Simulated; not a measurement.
**Nudged elastic band, with input and output: SiH$_{6}$S**

- system: SiH$_{6}$S
- method: RKS r2SCAN/def2-TZVP

One setting was made poor on purpose. It belongs to a series of runs on one base structure; here: band between the two ends. Figures and captions count atoms from 1; the log counts them from 0 in places.

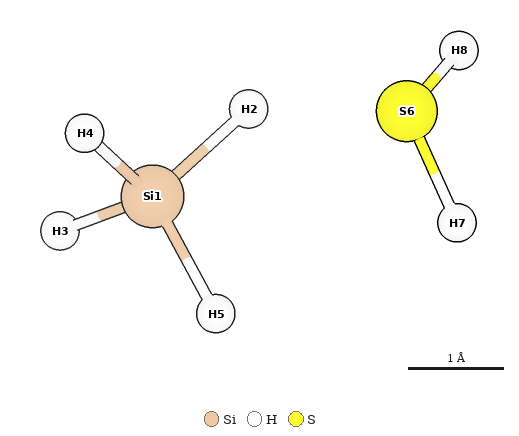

*The starting structure (ball-and-stick view, seen at a tilt; atoms are numbered from 1 in the order of the input).*

Results in brief:

- outcome: converged
- highest image above the start: 1.978 eV
- highest image above the end: 2.341 eV
- hardware: 4 threads of Arm Neoverse V1, 24 GiB of memory available, shared host
- wall time: 3.4 min (CPU time 13 min)
- peak memory: 0.19 GiB

A deliberately poor setting: straight start. Whether the highest image is a saddle point, and of what order, was not checked.

The input:
```yaml
crystal:
  periodic: [false, false, false]
  atoms:
    - { symbol: Si, position_ang: [0.481193, 0.057762, -0.209067] }
    - { symbol: H, position_ang: [0.438922, -0.076662, 1.267506] }
    - { symbol: H, position_ang: [1.894629, -0.037324, -0.657293] }
    - { symbol: H, position_ang: [-0.073805, 1.369672, -0.615263] }
    - { symbol: H, position_ang: [-0.295381, -1.041103, -0.832336] }
    - { symbol: S, position_ang: [-3.148877, 0.132943, 1.067268] }
    - { symbol: H, position_ang: [-3.1217, -1.165333, 0.726851] }
    - { symbol: H, position_ang: [-2.549281, -0.112756, 2.243335] }
basis:
  gaussian: { orbitals: def2-TZVP }
hamiltonian:
  xc: r2scan
neb:
  order_check: false
  images: 5
  f_tol: 0.03
  max_iterations: 60
  initial_path: linear
  final_atoms:
    - { symbol: Si, position_ang: [-0.45564632, -0.2851961, -0.61325372] }
    - { symbol: H, position_ang: [0.0052284, 0.87330805, 3.17881762] }
    - { symbol: H, position_ang: [0.74698967, -0.75452268, 0.11193779] }
    - { symbol: H, position_ang: [-0.5217314, 1.19692412, -0.58108834] }
    - { symbol: H, position_ang: [-0.39862292, -0.7297289, -2.02789384] }
    - { symbol: S, position_ang: [-2.10647429, -1.16999494, 0.42350042] }
    - { symbol: H, position_ang: [-3.04191385, -0.59646802, -0.35593738] }
    - { symbol: H, position_ang: [-0.60212928, 0.59287747, 2.85491844] }
```

Run as:
```bash
dft run input.yaml --threads 4 --pin off --max-ram 5120MiB --backend cpu --events-out ev --progress --plain --runs-dir out
```

Output:
```
Engine: dft, aarch64-unknown-linux-gnu
Functional definition: r2SCAN
  parameter k0 = 0.174
  parameter k1 = 0.065
  parameter a1 = 4.9479
  exchange = r2scan_x(k0 = k0, k1 = k1, a1 = a1)
  correlation = r2scan_c
777 factors; their error is unknown
mean field evaluation 1: about -18808.2634 eV, gradient 1.8e1 eV
mean field evaluation 2: about -18808.7958 eV, gradient 1.4e1 eV
mean field evaluation 4: about -18809.2773 eV, gradient 6.0e-1 eV
mean field evaluation 8: about -18809.2636 eV, gradient 7.5e-3 eV
mean field -18809.26364593 eV, -691.2276896112 hartree, gradient 1.7e-5 eV, S^2 0.000000; 0 other end points of the search recorded, 0 dependent functions left out
the calculation of the forces begins
reference -18809.26365861 eV, -691.2276900772 hartree; 18, 18 occupied and 92, 92 virtual orbitals, 777 factors
777 factors; their error is unknown
mean field evaluation 16: about -18809.2317 eV, gradient 1.3e1 eV
mean field -18809.62608870 eV, -691.2410091372 hartree, gradient 4.7e-5 eV, S^2 0.000000; 0 other end points of the search recorded, 0 dependent functions left out
[... from here on the field's lines of each further geometry are left out, up to the last ...]
NEB iter   1: max|band force component| = 4.423e1 eV/Å  barrier→ = 18.0150 eV  barrier← = 18.3775 eV  Δτ_max = 0.2000 Å  (186 SCF iters)
NEB iter   2: max|band force component| = 1.302e1 eV/Å  barrier→ = 5.9982 eV  barrier← = 6.3606 eV  Δτ_max = 0.2000 Å  (169 SCF iters)
NEB iter   3: max|band force component| = 7.101e0 eV/Å  barrier→ = 3.9684 eV  barrier← = 4.3308 eV  Δτ_max = 0.1973 Å  (163 SCF iters)
NEB iter   4: max|band force component| = 4.166e0 eV/Å  barrier→ = 2.8607 eV  barrier← = 3.2231 eV  Δτ_max = 0.2000 Å  (158 SCF iters)
NEB iter   5: max|band force component| = 3.698e0 eV/Å  barrier→ = 1.9445 eV  barrier← = 2.3069 eV  Δτ_max = 0.2000 Å  (140 SCF iters)
NEB iter   6: max|band force component| = 2.064e0 eV/Å  barrier→ = 1.6187 eV  barrier← = 1.9811 eV  Δτ_max = 0.1996 Å  (147 SCF iters)
NEB iter   7: max|band force component| = 1.784e0 eV/Å  barrier→ = 1.4809 eV  barrier← = 1.8433 eV  Δτ_max = 0.1687 Å  (150 SCF iters)
NEB iter   8: max|band force component| = 9.726e-1 eV/Å  barrier→ = 1.3875 eV  barrier← = 1.7499 eV  Δτ_max = 0.2000 Å  (142 SCF iters)
NEB iter   9: max|band force component| = 1.231e0 eV/Å  barrier→ = 1.1518 eV  barrier← = 1.5143 eV  Δτ_max = 0.0988 Å  (145 SCF iters)
NEB iter  10: max|band force component| = 6.109e-1 eV/Å  barrier→ = 1.1809 eV  barrier← = 1.5433 eV  Δτ_max = 0.1976 Å  (141 SCF iters)
NEB iter  11: max|band force component| = 5.008e-1 eV/Å  barrier→ = 1.3518 eV  barrier← = 1.7142 eV  Δτ_max = 0.1963 Å  (141 SCF iters)
NEB iter  12: max|band force component| = 6.243e-1 eV/Å  barrier→ = 1.4607 eV  barrier← = 1.8232 eV  Δτ_max = 0.1008 Å  (139 SCF iters)
NEB iter  13: max|band force component| = 5.554e-1 eV/Å  barrier→ = 1.2630 eV  barrier← = 1.6254 eV  Δτ_max = 0.1030 Å  (136 SCF iters)
NEB iter  14: max|band force component| = 5.560e-1 eV/Å  barrier→ = 1.1260 eV  barrier← = 1.4885 eV  Δτ_max = 0.1000 Å  (137 SCF iters)
NEB iter  15: max|band force component| = 5.463e-1 eV/Å  barrier→ = 0.9795 eV  barrier← = 1.3419 eV  Δτ_max = 0.1003 Å  (138 SCF iters)
NEB iter  16: max|band force component| = 8.135e-1 eV/Å  barrier→ = 0.8390 eV  barrier← = 1.2014 eV  CI = image 2  Δτ_max = 0.1013 Å  (137 SCF iters)
NEB iter  17: max|band force component| = 8.565e-1 eV/Å  barrier→ = 1.1324 eV  barrier← = 1.4948 eV  CI = image 2  Δτ_max = 0.1012 Å  (138 SCF iters)
NEB iter  18: max|band force component| = 1.012e0 eV/Å  barrier→ = 1.2183 eV  barrier← = 1.5807 eV  CI = image 2  Δτ_max = 0.1929 Å  (140 SCF iters)
NEB iter  19: max|band force component| = 1.237e0 eV/Å  barrier→ = 1.3162 eV  barrier← = 1.6786 eV  CI = image 2  Δτ_max = 0.2000 Å  (139 SCF iters)
NEB iter  20: max|band force component| = 1.334e0 eV/Å  barrier→ = 1.3972 eV  barrier← = 1.7597 eV  CI = image 2  Δτ_max = 0.2000 Å  (142 SCF iters)
NEB iter  21: max|band force component| = 1.551e0 eV/Å  barrier→ = 1.4073 eV  barrier← = 1.7697 eV  CI = image 2  Δτ_max = 0.2000 Å  (139 SCF iters)
NEB iter  22: max|band force component| = 1.928e0 eV/Å  barrier→ = 1.2578 eV  barrier← = 1.6202 eV  CI = image 2  Δτ_max = 0.1976 Å  (138 SCF iters)
NEB iter  23: max|band force component| = 1.986e0 eV/Å  barrier→ = 1.6110 eV  barrier← = 1.9734 eV  CI = image 2  Δτ_max = 0.2000 Å  (144 SCF iters)
NEB iter  24: max|band force component| = 8.947e-1 eV/Å  barrier→ = 2.1106 eV  barrier← = 2.4730 eV  CI = image 2  Δτ_max = 0.1966 Å  (146 SCF iters)
NEB iter  25: max|band force component| = 5.260e-1 eV/Å  barrier→ = 2.0431 eV  barrier← = 2.4056 eV  CI = image 2  Δτ_max = 0.1464 Å  (139 SCF iters)
NEB iter  26: max|band force component| = 3.724e-1 eV/Å  barrier→ = 2.0072 eV  barrier← = 2.3696 eV  CI = image 2  Δτ_max = 0.0676 Å  (141 SCF iters)
NEB iter  27: max|band force component| = 2.355e-1 eV/Å  barrier→ = 1.9882 eV  barrier← = 2.3507 eV  CI = image 2  Δτ_max = 0.1525 Å  (140 SCF iters)
NEB iter  28: max|band force component| = 1.122e-1 eV/Å  barrier→ = 1.9809 eV  barrier← = 2.3433 eV  CI = image 2  Δτ_max = 0.1881 Å  (142 SCF iters)
NEB iter  29: max|band force component| = 1.179e-1 eV/Å  barrier→ = 1.9796 eV  barrier← = 2.3421 eV  CI = image 2  Δτ_max = 0.2000 Å  (143 SCF iters)
NEB iter  30: max|band force component| = 2.025e-1 eV/Å  barrier→ = 1.9791 eV  barrier← = 2.3415 eV  CI = image 2  Δτ_max = 0.1001 Å  (145 SCF iters)
NEB iter  31: max|band force component| = 1.619e-1 eV/Å  barrier→ = 1.9789 eV  barrier← = 2.3413 eV  CI = image 2  Δτ_max = 0.0997 Å  (130 SCF iters)
NEB iter  32: max|band force component| = 9.522e-2 eV/Å  barrier→ = 1.9788 eV  barrier← = 2.3412 eV  CI = image 2  Δτ_max = 0.0997 Å  (142 SCF iters)
NEB iter  33: max|band force component| = 4.460e-2 eV/Å  barrier→ = 1.9786 eV  barrier← = 2.3411 eV  CI = image 2  Δτ_max = 0.0936 Å  (140 SCF iters)
the calculation of the forces begins
reference -18809.60938919 eV, -691.2403954417 hartree; 18, 18 occupied and 92, 92 virtual orbitals, 777 factors
777 factors; their error is unknown
mean field -18807.28522781 eV, -691.1549840862 hartree, gradient 1.9e-5 eV, S^2 0.000000; 1 other end points of the search recorded, 0 dependent functions left out
the calculation of the forces begins
reference -18807.28523903 eV, -691.1549844985 hartree; 18, 18 occupied and 92, 92 virtual orbitals, 777 factors
NEB iter  34: max|band force component| = 2.590e-2 eV/Å  barrier→ = 1.9784 eV  barrier← = 2.3409 eV  CI = image 2  Δτ_max = 0.0000 Å  (271 SCF iters)
```

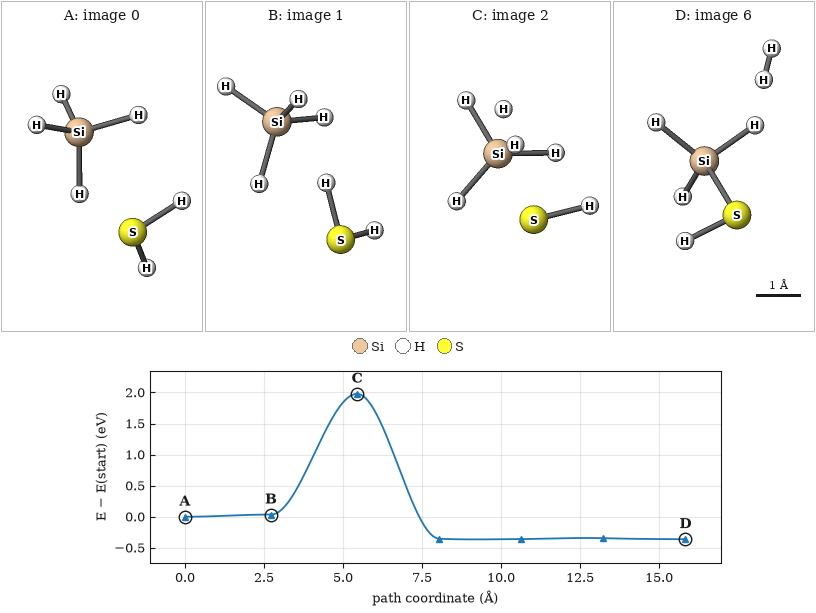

*Images of the last band (counted from 0; ball-and-stick, seen at a tilt) above the energy along the path; the line is a cubic interpolation that uses the forces.*

The highest image is number 2, 1.978 eV above the start and 2.341 eV above the end (the climbing image); the end lies 0.362 eV below the start. A further maximum stands at image 5, −0.346 eV from the start, so the path isn't one elementary step. The path is 15.84 Å long. The band converged in 34 iterations.

```
Total energy: -18807.28523903 eV, -691.1549844985 hartree
Atom 0 at    -0.353788     0.113867    -0.210182 Å, force    -0.016798     0.018031    -0.016394 eV/Å
Atom 1 at    -0.572530     0.974368     1.266779 Å, force     0.006650     0.011805     0.009391 eV/Å
Atom 2 at     0.471789    -1.067867     0.109059 Å, force    -0.007421    -0.001542     0.002291 eV/Å
Atom 3 at     0.614186     1.242362    -0.416755 Å, force     0.000773    -0.013677     0.002898 eV/Å
Atom 4 at    -1.103766     0.113112    -1.490700 Å, force     0.010539     0.007996     0.000257 eV/Å
Atom 5 at    -2.415225    -0.892546     0.839915 Å, force     0.019393    -0.003879     0.003160 eV/Å
Atom 6 at    -1.688811    -1.759626     1.564511 Å, force    -0.005860    -0.004386     0.013592 eV/Å
Atom 7 at    -1.326156     0.403529     1.328374 Å, force    -0.007276    -0.014348    -0.015195 eV/Å
Dipole moment:     0.280671     0.073316     0.090936 e Å
this run last wrote the band of iteration 34 to [file]
```

The last band as extended XYZ (Å, eV, eV/Å):
```
8
Properties=species:S:1:pos:R:3:forces:R:3 image=0 energy=-18809.26365
Si    0.4812    0.0578   -0.2091    0.0067   0.0009   0.0014
H     0.4389   -0.0767    1.2675   -0.0019  -0.0001   0.0003
H     1.8946   -0.0373   -0.6573   -0.0041   0.0002  -0.0007
H    -0.0738    1.3697   -0.6153   -0.0004  -0.0022  -0.0006
H    -0.2954   -1.0411   -0.8323   -0.0015   0.0016  -0.0007
S    -3.1489    0.1329    1.0673    0.0069  -0.0030   0.0077
H    -3.1217   -1.1653    0.7269    0.0011   0.0022   0.0031
H    -2.5493   -0.1128    2.2433   -0.0069   0.0003  -0.0106
8
Properties=species:S:1:pos:R:3:forces:R:3 image=1 energy=-18809.23012
Si    0.4509    0.3475   -0.3488   -0.0056  -0.0011  -0.0018
H     0.0701    0.6884    1.0451   -0.0017   0.0007  -0.0001
H     1.3378   -0.8415   -0.3320   -0.0011  -0.0015   0.0005
H     1.1699    1.4939   -0.9548    0.0010   0.0000   0.0012
H    -0.7706    0.0470   -1.1329    0.0033   0.0021  -0.0006
S    -3.4915   -0.8682    1.4747   -0.0112   0.0032  -0.0040
H    -2.5236   -1.7832    1.3120    0.0094  -0.0105   0.0003
H    -2.6173    0.0434    1.9277    0.0060   0.0070   0.0044
8
Properties=species:S:1:pos:R:3:forces:R:3 image=2 energy=-18807.28523
Si   -0.3538    0.1139   -0.2102   -0.0168   0.0180  -0.0164
H    -0.5725    0.9744    1.2668    0.0066   0.0118   0.0094
H     0.4718   -1.0679    0.1091   -0.0074  -0.0015   0.0023
H     0.6142    1.2424   -0.4168    0.0008  -0.0137   0.0029
H    -1.1038    0.1131   -1.4907    0.0105   0.0080   0.0003
S    -2.4152   -0.8925    0.8399    0.0194  -0.0039   0.0032
H    -1.6888   -1.7596    1.5645   -0.0059  -0.0044   0.0136
H    -1.3262    0.4035    1.3284   -0.0073  -0.0143  -0.0152
8
Properties=species:S:1:pos:R:3:forces:R:3 image=3 energy=-18809.61897
Si   -0.5299   -0.4263   -0.7451   -0.0037   0.0100  -0.0044
H    -0.4496    1.4371    2.7004    0.0043   0.0133   0.0230
H     0.4397   -1.5480   -0.7412    0.0081  -0.0156  -0.0107
H     0.1411    0.7846   -0.2104   -0.0098  -0.0123  -0.0014
H    -1.0064   -0.1633   -2.1220    0.0032  -0.0030  -0.0103
S    -2.2985   -0.9295    0.3521    0.0114  -0.0101   0.0196
H    -1.6421   -1.2637    1.4782   -0.0088   0.0107  -0.0250
H    -1.0287    1.2363    2.2789   -0.0047   0.0069   0.0092
8
Properties=species:S:1:pos:R:3:forces:R:3 image=4 energy=-18809.62339
Si   -0.7913   -0.3470   -0.7337   -0.0104  -0.0031  -0.0004
H     0.6135    1.5743    2.9209   -0.0027  -0.0040  -0.0008
H     0.4106   -0.9702   -0.1270    0.0052  -0.0029   0.0021
H    -0.5825    1.1109   -0.8840    0.0030   0.0060  -0.0005
H    -1.0281   -0.9643   -2.0625    0.0002   0.0019   0.0026
S    -2.5058   -0.5282    0.5354    0.0044  -0.0197  -0.0013
H    -2.5178   -1.8735    0.5091    0.0034   0.0229   0.0041
H     0.0271    1.1253    2.8328   -0.0032  -0.0009  -0.0057
8
Properties=species:S:1:pos:R:3:forces:R:3 image=5 energy=-18809.60938
Si   -0.9092   -0.7720   -0.8401   -0.0097  -0.0069   0.0097
H     1.0773    2.6761    3.2331    0.0002  -0.0008   0.0012
H     0.4519   -1.2350   -0.4869    0.0157   0.0056  -0.0064
H    -0.9582    0.7097   -0.7599   -0.0227  -0.0088   0.0052
H    -1.2560   -1.1842   -2.2223    0.0135  -0.0096  -0.0010
S    -2.2001   -1.7236    0.5795    0.0144  -0.0137  -0.0112
H    -3.3286   -1.4545   -0.0986   -0.0109   0.0338   0.0040
H     0.7485    2.1108    3.5862   -0.0004   0.0005  -0.0015
8
Properties=species:S:1:pos:R:3:forces:R:3 image=6 energy=-18809.62609
Si   -0.7641   -0.5858   -0.5714   -0.0002   0.0012   0.0014
H     0.6340    1.8696    2.2483    0.0233   0.0207  -0.0016
H     0.6807   -0.6492   -0.2535   -0.0016  -0.0040  -0.0023
H    -1.1405    0.7990   -0.9492    0.0027  -0.0007   0.0015
H    -1.0722   -1.4906   -1.7065    0.0010   0.0024  -0.0039
S    -1.7524   -1.2091    1.2224   -0.0281   0.0049  -0.0066
H    -2.9918   -1.0413    0.7253    0.0282  -0.0050   0.0112
H     0.0319    1.4347    2.2755   -0.0254  -0.0195   0.0003
```
